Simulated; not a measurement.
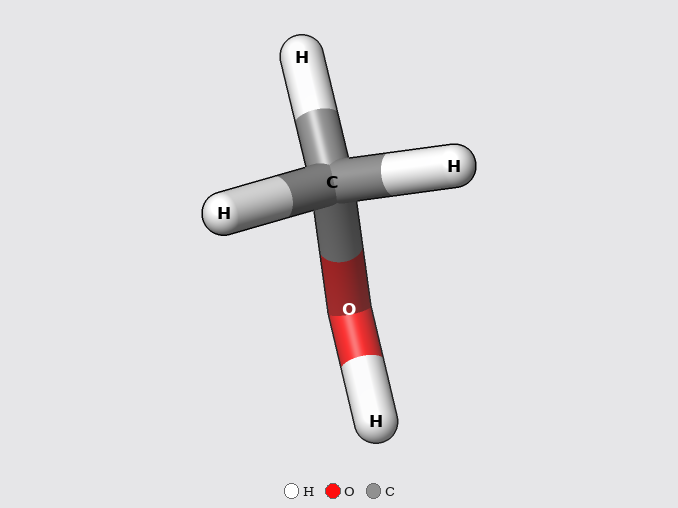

Stick drawing of a structure. Every bond is drawn as one stick, whatever its order.

Describe the molecule.

It has 6 atoms: 1 carbon, 4 hydrogen and 1 oxygen (CH4O). This geometry has Cs symmetry. Coordination: 1 O bent; 1 C tetrahedral.

More results for the same structure follow; atom numbers are the same in all pictures, views and colours differ. The computed structure is the end point of a PBE0-D4/def2-TZVP optimisation.

Electronic properties

Level of theory: RKS PBE0-D4/def2-TZVPP.

Estimate the HOMO energy (Kohn–Sham orbital).

Answer. −7.89 eV.

Estimate the LUMO energy (Kohn–Sham orbital).

Answer. 1.10 eV.

Vibrations

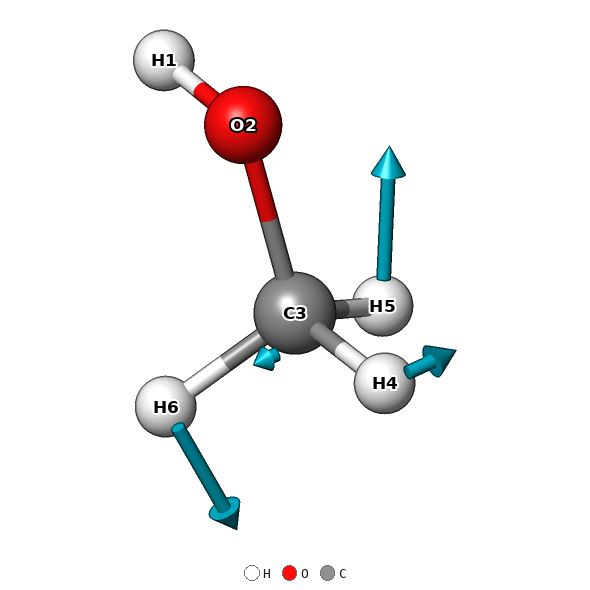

The arrows show one normal mode. Harmonic vibrations computed with RKS PBE0-D4/def2-TZVP at a stationary point of the same level.

What kind of motion is it?

Answer. Mostly H–C–O bending.

Estimate its harmonic wavenumber.

Answer. 1174 cm⁻¹; it is mode 4 of 12 counted from the lowest.

Dipole moment

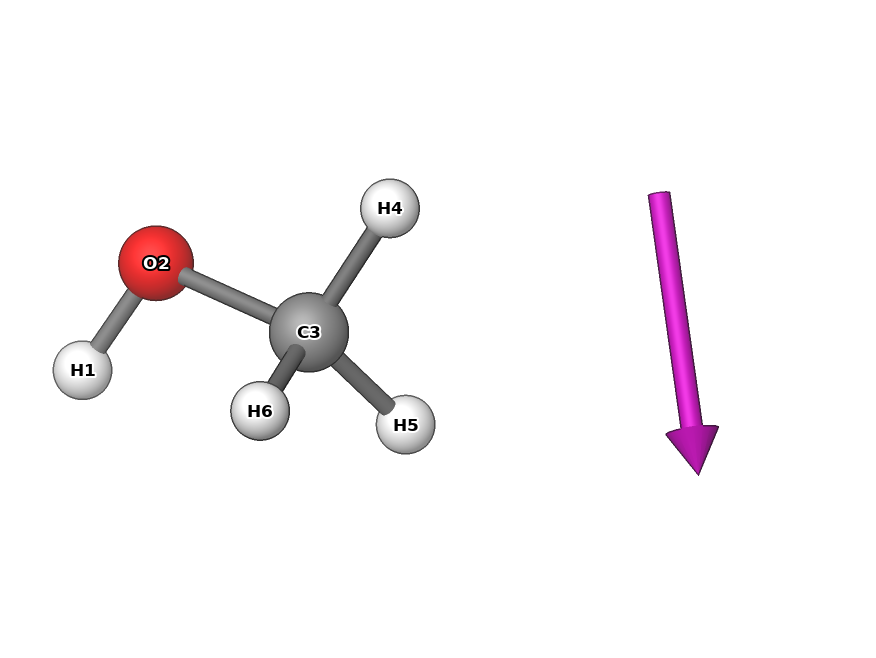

The arrow beside the molecule shows the direction of the dipole moment, from the negative to the positive end (its length means nothing). Level of theory: RKS PBE0-D4/def2-TZVP.

How large is the dipole moment?

Answer. 1.67 D; it points from the side of O2, H4 to the side of H5, H6 (the outermost atoms at the two ends).

Thermal motion

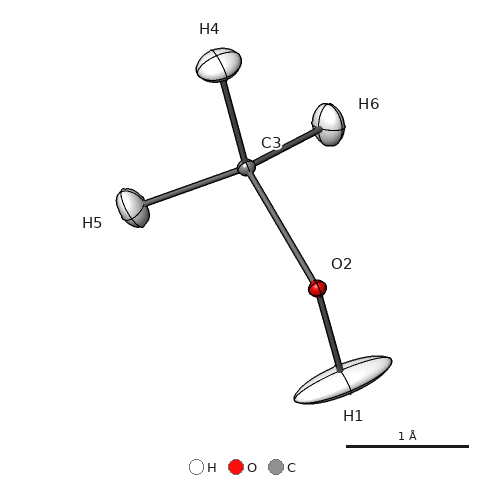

Displacement ellipsoids at the 50 % level, from the internal vibrations of the free molecule (harmonic, no overall translation or rotation; no half-axis is drawn under 0.075 Å). Vibrations computed with RKS PBE0-D4/def2-TZVP. Temperature: 400 K.

Which atom moves most?

Answer. H1, with U_eq = 0.0323 Å².

Does H1 move more along its bond or across it?

Answer. Across it: the root-mean-square amplitude is 0.064 Å along the bond and up to 0.283 Å across, since bending and torsion are softer than stretching.

Give the displacement parameters, one line for each set of equivalent atoms.

| atom | U_eq (Å²) | rms amplitudes (Å) |
| --- | --- | --- |
| H1 | 0.0323 | 0.064, 0.113, 0.283 |
| O2 | 0.00035 | 0.009, 0.022, 0.022 |
| C3 | 0.00045 | 0.017, 0.017, 0.028 |
| H4 | 0.0108 | 0.072, 0.108, 0.125 |
| H5, H6 | 0.0100 | 0.072, 0.105, 0.117 |

Wall-clock times with 6 atoms in the input: PBE0-D4/def2-TZVPP, 0.3 s; PBE0-D4/def2-TZVP relaxation, 1.5 s; PBE0-D4/def2-TZVP vibrational analysis, 6.5 s. They ran on 8 threads of Arm Neoverse V1. Launch command: `dft run in.yaml --threads 8 --pin off --events-out ev --progress --plain --max-ram 19148MiB`. The times give a sense of scale, and aren't a controlled comparison. The hosts were shared, and the program was a development build.
